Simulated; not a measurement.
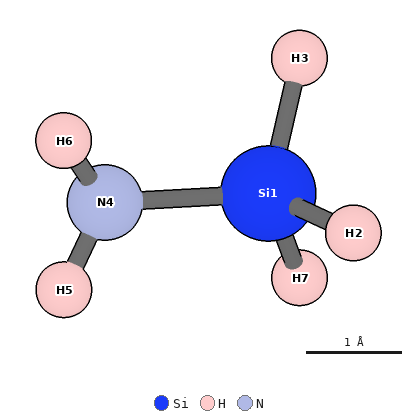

*The structure as given in the input (ball-and-stick view, seen at a tilt; atoms are numbered from 1 in the order of the input).*

Bond lengths as drawn: H–N 1.02 Å, H–Si 1.50 to 1.51 Å and N–Si 1.74 Å.

SiNH5: molecular dynamics (part 1 of 2)

- system: SiNH5
- method: RKS PBE/def2-mTZVP

One setting was made poor on purpose. It belongs to a series of runs on one base structure; here: dynamics from the start. Figures and captions count atoms from 1; the log counts them from 0 in places.

## The input
```yaml
crystal:
  periodic: [false, false, false]
  atoms:
    - { symbol: Si, position_ang: [-0.026515, 0.04549, -0.024223] }
    - { symbol: H, position_ang: [-0.037146, -0.00868, 1.482246] }
    - { symbol: H, position_ang: [1.406953, 0.056049, -0.453598] }
    - { symbol: "N", position_ang: [-0.808071, 1.40947, -0.777305] }
    - { symbol: H, position_ang: [-1.82202, 1.488444, -0.71501] }
    - { symbol: H, position_ang: [-0.384325, 2.331493, -0.684924] }
    - { symbol: H, position_ang: [-0.710976, -1.192767, -0.511086] }
basis:
  gaussian: { orbitals: def2-mTZVP }
hamiltonian:
  xc: pbe
md:
  timestep: 2.0
  n_steps: 40
  ensemble: nvt_langevin
  temperature: 400.0
  initial_velocities: maxwell_boltzmann
  seed: 423577
  friction: 0.01
```

Launched with:
```bash
dft run input.yaml --threads 1 --pin off --max-ram 2048MiB --backend cpu --events-out ev --progress --plain --runs-dir out
```

## Output
```
Engine: dft, aarch64-unknown-linux-gnu
Functional definition: PBE
  parameter kappa = 0.804
  parameter beta = 0.06672455060314922
  exchange = pbe_x(kappa = kappa, mu = beta*pi^2/3)
  correlation = pbe_c(beta = beta)
572 factors; their error is unknown
mean field evaluation 1: about -9434.8435 eV, gradient 6.9e1 eV
mean field evaluation 2: about -9400.8198 eV, gradient 1.2e2 eV
mean field evaluation 4: about -9443.6777 eV, gradient 3.0e0 eV
mean field evaluation 8: about -9443.7169 eV, gradient 2.7e-2 eV
mean field evaluation 16: about -9443.7041 eV, gradient 2.3e-5 eV
mean field -9443.70406403 eV, -347.0497231805 hartree, gradient 2.3e-5 eV, S^2 0.000000; 0 other end points of the search recorded, 0 dependent functions left out
the calculation of the forces begins
reference -9443.70409851 eV, -347.0497244477 hartree; 13, 13 occupied and 43, 43 virtual orbitals, 572 factors
md step     0: t =     0.00 fs  T =   342.9 K  F+E_penalty+E_count = -9443.70406403 eV  E_kin = 0.310224 eV  (23 SCF iters)
these checks for a lower state are left out or cut short: starts, cluster_reference, orbital_swaps, neighbouring_geometries, increment
572 factors; their error is unknown
mean field -9443.63065456 eV, -347.0470254322 hartree, gradient 1.1e-5 eV, S^2 0.000000; 0 other end points of the search recorded, 0 dependent functions left out
[... from here on the field's lines of each further geometry are left out, up to the last ...]
md step     1: t =     2.00 fs  T =   267.1 K  F+E_penalty+E_count = -9443.63065456 eV  E_kin = 0.241719 eV  (25 SCF iters)
md step     2: t =     4.00 fs  T =   217.3 K  F+E_penalty+E_count = -9443.54501004 eV  E_kin = 0.196654 eV  (25 SCF iters)
md step     3: t =     6.00 fs  T =   170.5 K  F+E_penalty+E_count = -9443.51897871 eV  E_kin = 0.154244 eV  (24 SCF iters)
md step     4: t =     8.00 fs  T =   256.5 K  F+E_penalty+E_count = -9443.57325492 eV  E_kin = 0.232111 eV  (24 SCF iters)
md step     5: t =    10.00 fs  T =   278.3 K  F+E_penalty+E_count = -9443.56247007 eV  E_kin = 0.251821 eV  (24 SCF iters)
md step     6: t =    12.00 fs  T =   274.0 K  F+E_penalty+E_count = -9443.50089790 eV  E_kin = 0.247904 eV  (25 SCF iters)
md step     7: t =    14.00 fs  T =   296.2 K  F+E_penalty+E_count = -9443.51850386 eV  E_kin = 0.268030 eV  (26 SCF iters)
md step     8: t =    16.00 fs  T =   339.5 K  F+E_penalty+E_count = -9443.59821664 eV  E_kin = 0.307175 eV  (25 SCF iters)
md step     9: t =    18.00 fs  T =   301.1 K  F+E_penalty+E_count = -9443.56102469 eV  E_kin = 0.272485 eV  (25 SCF iters)
md step    10: t =    20.00 fs  T =   284.7 K  F+E_penalty+E_count = -9443.53483603 eV  E_kin = 0.257615 eV  (25 SCF iters)
md step    11: t =    22.00 fs  T =   256.8 K  F+E_penalty+E_count = -9443.56803131 eV  E_kin = 0.232393 eV  (25 SCF iters)
md step    12: t =    24.00 fs  T =   343.4 K  F+E_penalty+E_count = -9443.62386749 eV  E_kin = 0.310740 eV  (24 SCF iters)
md step    13: t =    26.00 fs  T =   272.1 K  F+E_penalty+E_count = -9443.58821468 eV  E_kin = 0.246198 eV  (24 SCF iters)
md step    14: t =    28.00 fs  T =   243.0 K  F+E_penalty+E_count = -9443.52377173 eV  E_kin = 0.219891 eV  (24 SCF iters)
md step    15: t =    30.00 fs  T =   295.3 K  F+E_penalty+E_count = -9443.59047358 eV  E_kin = 0.267221 eV  (25 SCF iters)
md step    16: t =    32.00 fs  T =   251.6 K  F+E_penalty+E_count = -9443.55642877 eV  E_kin = 0.227643 eV  (25 SCF iters)
md step    17: t =    34.00 fs  T =   165.7 K  F+E_penalty+E_count = -9443.50162353 eV  E_kin = 0.149963 eV  (26 SCF iters)
md step    18: t =    36.00 fs  T =   106.5 K  F+E_penalty+E_count = -9443.48078409 eV  E_kin = 0.096404 eV  (24 SCF iters)
md step    19: t =    38.00 fs  T =   135.9 K  F+E_penalty+E_count = -9443.51854947 eV  E_kin = 0.122982 eV  (26 SCF iters)
md step    20: t =    40.00 fs  T =   133.8 K  F+E_penalty+E_count = -9443.52290363 eV  E_kin = 0.121069 eV  (25 SCF iters)
md step    21: t =    42.00 fs  T =   133.4 K  F+E_penalty+E_count = -9443.50123202 eV  E_kin = 0.120661 eV  (25 SCF iters)
md step    22: t =    44.00 fs  T =   181.6 K  F+E_penalty+E_count = -9443.53694683 eV  E_kin = 0.164303 eV  (25 SCF iters)
md step    23: t =    46.00 fs  T =   229.1 K  F+E_penalty+E_count = -9443.60214223 eV  E_kin = 0.207322 eV  (24 SCF iters)
md step    24: t =    48.00 fs  T =   282.5 K  F+E_penalty+E_count = -9443.60293897 eV  E_kin = 0.255612 eV  (25 SCF iters)
md step    25: t =    50.00 fs  T =   264.7 K  F+E_penalty+E_count = -9443.57377820 eV  E_kin = 0.239471 eV  (26 SCF iters)
md step    26: t =    52.00 fs  T =   280.2 K  F+E_penalty+E_count = -9443.55055365 eV  E_kin = 0.253575 eV  (25 SCF iters)
md step    27: t =    54.00 fs  T =   255.6 K  F+E_penalty+E_count = -9443.52879964 eV  E_kin = 0.231276 eV  (25 SCF iters)
md step    28: t =    56.00 fs  T =   286.2 K  F+E_penalty+E_count = -9443.52524943 eV  E_kin = 0.258944 eV  (26 SCF iters)
md step    29: t =    58.00 fs  T =   280.2 K  F+E_penalty+E_count = -9443.48233180 eV  E_kin = 0.253534 eV  (26 SCF iters)
md step    30: t =    60.00 fs  T =   330.3 K  F+E_penalty+E_count = -9443.51005851 eV  E_kin = 0.298899 eV  (25 SCF iters)
md step    31: t =    62.00 fs  T =   383.4 K  F+E_penalty+E_count = -9443.52340009 eV  E_kin = 0.346899 eV  (25 SCF iters)
md step    32: t =    64.00 fs  T =   374.6 K  F+E_penalty+E_count = -9443.51343667 eV  E_kin = 0.338967 eV  (25 SCF iters)
md step    33: t =    66.00 fs  T =   328.9 K  F+E_penalty+E_count = -9443.51168472 eV  E_kin = 0.297583 eV  (25 SCF iters)
md step    34: t =    68.00 fs  T =   423.9 K  F+E_penalty+E_count = -9443.55978452 eV  E_kin = 0.383515 eV  (25 SCF iters)
md step    35: t =    70.00 fs  T =   403.4 K  F+E_penalty+E_count = -9443.54445136 eV  E_kin = 0.365001 eV  (25 SCF iters)
md step    36: t =    72.00 fs  T =   378.1 K  F+E_penalty+E_count = -9443.52355031 eV  E_kin = 0.342114 eV  (25 SCF iters)
md step    37: t =    74.00 fs  T =   371.6 K  F+E_penalty+E_count = -9443.51101918 eV  E_kin = 0.336224 eV  (25 SCF iters)
md step    38: t =    76.00 fs  T =   407.1 K  F+E_penalty+E_count = -9443.58920926 eV  E_kin = 0.368340 eV  (23 SCF iters)
md step    39: t =    78.00 fs  T =   409.4 K  F+E_penalty+E_count = -9443.55256968 eV  E_kin = 0.370418 eV  (25 SCF iters)
the calculation of the forces begins
reference -9443.52984979 eV, -347.0433209254 hartree; 13, 13 occupied and 43, 43 virtual orbitals, 572 factors
572 factors; their error is unknown
mean field -9443.52981441 eV, -347.0433196252 hartree, gradient 1.1e-5 eV, S^2 0.000000; 1 other end points of the search recorded, 0 dependent functions left out
the calculation of the forces begins
reference -9443.52984979 eV, -347.0433209254 hartree; 13, 13 occupied and 43, 43 virtual orbitals, 572 factors
md step    40: t =    80.00 fs  T =   359.1 K  F+E_penalty+E_count = -9443.52981441 eV  E_kin = 0.324899 eV  (24 SCF iters)
```

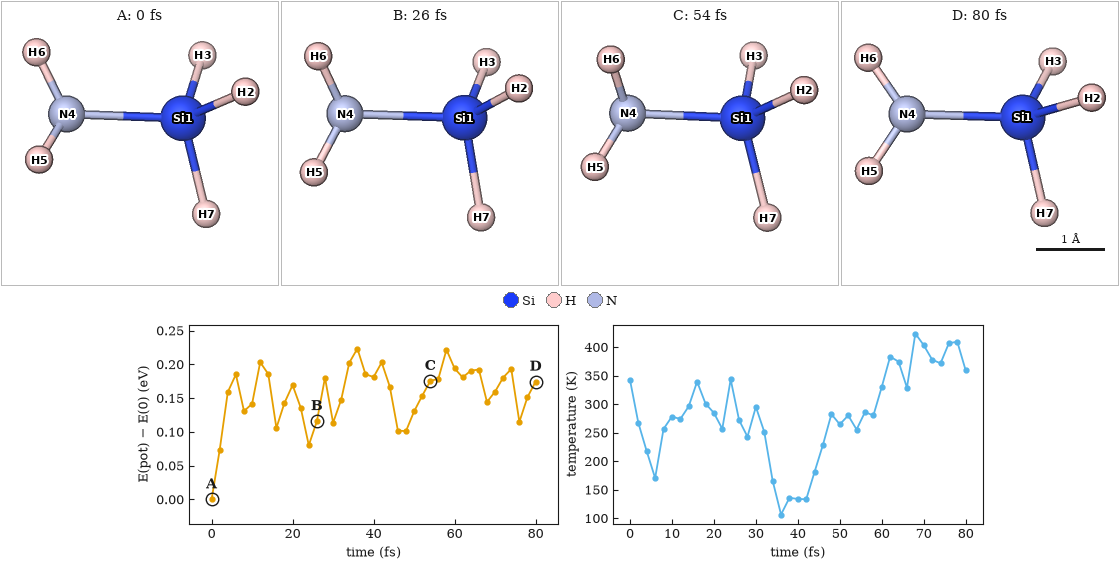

*Frames of the molecular dynamics (ball-and-stick, seen at a tilt) above the curves, on which the letters mark them.*

The trajectory kept here has 41 frames over 80 fs. The temperature starts at 343 K, ranges from 107 to 424 K and averages 309 K over the second half. The potential energy ends 0.174 eV above its first value. After an unweighted best fit of the last frame on the first, the root-mean-square displacement is 0.18 Å, and H5 has moved furthest (0.30 Å).

```
Total energy: -9443.52984979 eV, -347.0433209254 hartree
Atom 0 at     0.132137     0.271570     0.153411 Å, force    -1.509131    -0.266284     1.255157 eV/Å
Atom 1 at    -0.371205     0.290679     1.668464 Å, force     0.314551     0.351859    -1.135815 eV/Å
Atom 2 at     1.521555     0.690776     0.189672 Å, force     0.754536     0.433690    -0.134871 eV/Å
Atom 3 at    -0.867932     1.047991    -1.040994 Å, force     0.321714    -0.199374     0.295377 eV/Å
Atom 4 at    -1.456101     0.528113    -1.682925 Å, force     0.019237    -0.114497     0.060782 eV/Å
Atom 5 at    -0.817231     2.023403    -1.287888 Å, force     0.025578     0.356807    -0.007201 eV/Å
Atom 6 at     0.046527    -1.166908    -0.114768 Å, force     0.073515    -0.562200    -0.333429 eV/Å
Dipole moment:    -0.075449     0.162784    -0.291999 e Å
```

## Trajectory as extended XYZ (Å, eV, eV/Å), 41 frames, from step=0 to step=40
```
7
Properties=species:S:1:pos:R:3:forces:R:3 step=0 time_fs=0.0 energy=-9443.70406 temperature=342.9
Si   -0.0265    0.0455   -0.0242    0.0114  -0.0034  -0.0101
H    -0.0371   -0.0087    1.4822   -0.0037   0.0096   0.0002
H     1.4070    0.0560   -0.4536   -0.0002  -0.0039   0.0017
N    -0.8081    1.4095   -0.7773   -0.0023  -0.0095   0.0128
H    -1.8220    1.4884   -0.7150   -0.0025   0.0089  -0.0034
H    -0.3843    2.3315   -0.6849   -0.0027   0.0007   0.0011
H    -0.7110   -1.1928   -0.5111    0.0000  -0.0023  -0.0023
7
Properties=species:S:1:pos:R:3:forces:R:3 step=1 time_fs=2.0 energy=-9443.63066 temperature=267.1
Si   -0.0306    0.0510   -0.0239    0.6423  -0.0187   1.0536
H    -0.0005   -0.0628    1.5563   -0.1414   0.1544  -1.0045
H     1.4168    0.0984   -0.4322   -0.1188  -0.0280   0.0182
N    -0.8076    1.4047   -0.7793   -0.5522  -0.0532   0.0808
H    -1.8434    1.4202   -0.7615    0.7440   0.3411  -0.0179
H    -0.3755    2.3272   -0.6772   -0.3929  -0.1114  -0.0284
H    -0.6766   -1.1759   -0.5294   -0.1808  -0.2841  -0.1019
7
Properties=species:S:1:pos:R:3:forces:R:3 step=2 time_fs=4.0 energy=-9443.54501 temperature=217.3
Si   -0.0342    0.0572   -0.0204    1.0112  -0.2788   1.4593
H     0.0366   -0.1134    1.5948   -0.3006   0.2939  -1.3815
H     1.4197    0.1339   -0.4015   -0.1169  -0.0476  -0.0233
N    -0.8087    1.3989   -0.7821   -0.1343  -0.5007   0.1074
H    -1.8287    1.3603   -0.8063    0.1351   0.5751  -0.0321
H    -0.3874    2.3153   -0.6711   -0.3910   0.2662  -0.0241
H    -0.6569   -1.1701   -0.5481   -0.2036  -0.3080  -0.1058
7
Properties=species:S:1:pos:R:3:forces:R:3 step=3 time_fs=6.0 energy=-9443.51898 temperature=170.5
Si   -0.0357    0.0626   -0.0146    1.0783  -0.7333   1.3539
H     0.0670   -0.1519    1.5868   -0.4431   0.3816  -1.2731
H     1.4204    0.1601   -0.3631   -0.0386  -0.0495  -0.1148
N    -0.8090    1.3915   -0.7855    0.2908  -0.7886   0.1309
H    -1.8091    1.3255   -0.8551   -0.5958   0.5603  -0.0860
H    -0.4153    2.3062   -0.6600   -0.2079   0.7088   0.0031
H    -0.6486   -1.1777   -0.5659   -0.0837  -0.0792  -0.0140
7
Properties=species:S:1:pos:R:3:forces:R:3 step=4 time_fs=8.0 energy=-9443.57325 temperature=256.5
Si   -0.0345    0.0671   -0.0066    0.8759  -1.0814   0.6594
H     0.0822   -0.1714    1.5280   -0.5183   0.3624  -0.5678
H     1.4155    0.1813   -0.3326    0.1413  -0.0432  -0.2180
N    -0.8068    1.3828   -0.7907   -0.4322  -0.2276   0.0594
H    -1.8179    1.3094   -0.9124    0.1124   0.4653   0.0082
H    -0.4538    2.3202   -0.6459   -0.2472   0.3326  -0.0343
H    -0.6466   -1.1880   -0.5805    0.0680   0.1920   0.0932
7
Properties=species:S:1:pos:R:3:forces:R:3 step=5 time_fs=10.0 energy=-9443.56247 temperature=278.3
Si   -0.0311    0.0712    0.0038    0.6083  -1.1443  -0.6718
H     0.0759   -0.1719    1.4516   -0.4952   0.2069   0.7432
H     1.4115    0.2057   -0.3149    0.2927  -0.0507  -0.2603
N    -0.8040    1.3722   -0.7986   -0.9467   0.7270  -0.0269
H    -1.8203    1.3060   -0.9767    0.6036   0.2479   0.1475
H    -0.5036    2.3419   -0.6349   -0.2448  -0.3583  -0.0982
H    -0.6404   -1.1953   -0.5899    0.1822   0.3714   0.1665
7
Properties=species:S:1:pos:R:3:forces:R:3 step=6 time_fs=12.0 energy=-9443.50090 temperature=274.0
Si   -0.0264    0.0749    0.0142    0.4608  -0.9232  -1.8628
H     0.0466   -0.1577    1.4087   -0.4406   0.0327   1.8930
H     1.4123    0.2335   -0.3014    0.3529  -0.0761  -0.2180
N    -0.8031    1.3605   -0.8078   -0.6437   1.1551  -0.0044
H    -1.7946    1.3086   -1.0397    0.0087  -0.1134   0.0670
H    -0.5653    2.3455   -0.6301    0.0587  -0.4106  -0.0407
H    -0.6225   -1.1900   -0.5948    0.2033   0.3354   0.1659
7
Properties=species:S:1:pos:R:3:forces:R:3 step=7 time_fs=14.0 energy=-9443.51850 temperature=296.2
Si   -0.0201    0.0791    0.0222    0.4877  -0.6272  -1.6829
H     0.0017   -0.1370    1.4287   -0.4114   0.0529   1.6794
H     1.4207    0.2546   -0.2887    0.3052  -0.0998  -0.1110
N    -0.8028    1.3507   -0.8187   -0.2898   1.0583   0.0368
H    -1.7680    1.3094   -1.0975   -0.6226  -0.4598  -0.1100
H    -0.6271    2.3338   -0.6210    0.4118   0.0306   0.1108
H    -0.5952   -1.1666   -0.5968    0.1190   0.0450   0.0770
7
Properties=species:S:1:pos:R:3:forces:R:3 step=8 time_fs=16.0 energy=-9443.59822 temperature=339.5
Si   -0.0124    0.0836    0.0277    0.6282  -0.3148  -0.3166
H    -0.0455   -0.1104    1.5125   -0.3001   0.2073   0.1809
H     1.4449    0.2623   -0.2842    0.0100  -0.1217   0.0580
N    -0.8044    1.3458   -0.8301   -0.7666   1.0897  -0.1041
H    -1.7696    1.2986   -1.1560   -0.0079  -0.5462   0.0870
H    -0.6699    2.3305   -0.6031    0.4428   0.0096   0.1210
H    -0.5669   -1.1395   -0.5970   -0.0066  -0.3240  -0.0263
7
Properties=species:S:1:pos:R:3:forces:R:3 step=9 time_fs=18.0 energy=-9443.56103 temperature=301.1
Si   -0.0046    0.0877    0.0326    0.5945   0.0687   0.6833
H    -0.0887   -0.0762    1.6066   -0.1347   0.2590  -1.0416
H     1.4689    0.2573   -0.2798   -0.2377  -0.1097   0.1913
N    -0.8091    1.3469   -0.8413   -1.3276   0.8589  -0.2656
H    -1.7828    1.2606   -1.2162    1.0106  -0.2829   0.5237
H    -0.6899    2.3331   -0.5865    0.2041  -0.2280  -0.0148
H    -0.5371   -1.1248   -0.5973   -0.1092  -0.5660  -0.0763
7
Properties=species:S:1:pos:R:3:forces:R:3 step=10 time_fs=20.0 energy=-9443.53484 temperature=284.7
Si    0.0042    0.0912    0.0390    0.1685   0.2542   0.8018
H    -0.1290   -0.0294    1.6559   -0.0009   0.1981  -1.4958
H     1.4769    0.2463   -0.2673   -0.1939  -0.0615   0.2325
N    -0.8176    1.3504   -0.8540   -0.6413   0.3847   0.0823
H    -1.7656    1.2083   -1.2589    0.8160   0.0099   0.5158
H    -0.7034    2.3327   -0.5709   -0.0680  -0.3489  -0.1701
H    -0.5084   -1.1355   -0.5993   -0.0803  -0.4366   0.0334
7
Properties=species:S:1:pos:R:3:forces:R:3 step=11 time_fs=22.0 energy=-9443.56803 temperature=256.8
Si    0.0144    0.0949    0.0469   -0.3654   0.2514   0.2907
H    -0.1683    0.0299    1.6436    0.0923   0.0790  -1.3478
H     1.4807    0.2364   -0.2515   -0.0599  -0.0174   0.2333
N    -0.8272    1.3534   -0.8654    1.2294   0.0775   0.9687
H    -1.7225    1.1697   -1.2711   -0.7375  -0.0859  -0.1716
H    -0.7254    2.3267   -0.5591   -0.1965  -0.2416  -0.2179
H    -0.4843   -1.1621   -0.6025    0.0376  -0.0629   0.2447
7
Properties=species:S:1:pos:R:3:forces:R:3 step=12 time_fs=24.0 energy=-9443.62387 temperature=343.4
Si    0.0239    0.0983    0.0550   -0.6108   0.2786  -0.7314
H    -0.2097    0.0914    1.5719    0.0938  -0.0461  -0.4862
H     1.4939    0.2274   -0.2248   -0.0480   0.0064   0.2215
N    -0.8320    1.3567   -0.8728    1.3868  -0.8379   0.8525
H    -1.7167    1.1336   -1.2814   -0.7360  -0.0175  -0.2004
H    -0.7559    2.3127   -0.5573   -0.2091   0.3862  -0.0319
H    -0.4624   -1.1879   -0.5954    0.1233   0.2303   0.3760
7
Properties=species:S:1:pos:R:3:forces:R:3 step=13 time_fs=26.0 energy=-9443.58821 temperature=272.1
Si    0.0309    0.1012    0.0624   -0.5612   0.3470  -2.2379
H    -0.2483    0.1483    1.4767   -0.1137  -0.1070   1.1167
H     1.5087    0.2155   -0.1761   -0.0465   0.0402   0.1606
N    -0.8336    1.3579   -0.8782    0.1210  -1.3188   0.1345
H    -1.7470    1.1029   -1.2977    0.6805   0.3672   0.4301
H    -0.7894    2.3159   -0.5603   -0.2224   0.3306   0.0005
H    -0.4396   -1.2038   -0.5791    0.1422   0.3408   0.3955
```

Timing: the PBE/def2-mTZVP dynamics run behind this (7 atoms in its input) took 37 s on one thread of Arm Neoverse V2, with a peak memory of 0.094 GiB. The host was shared, and the program was a development build.
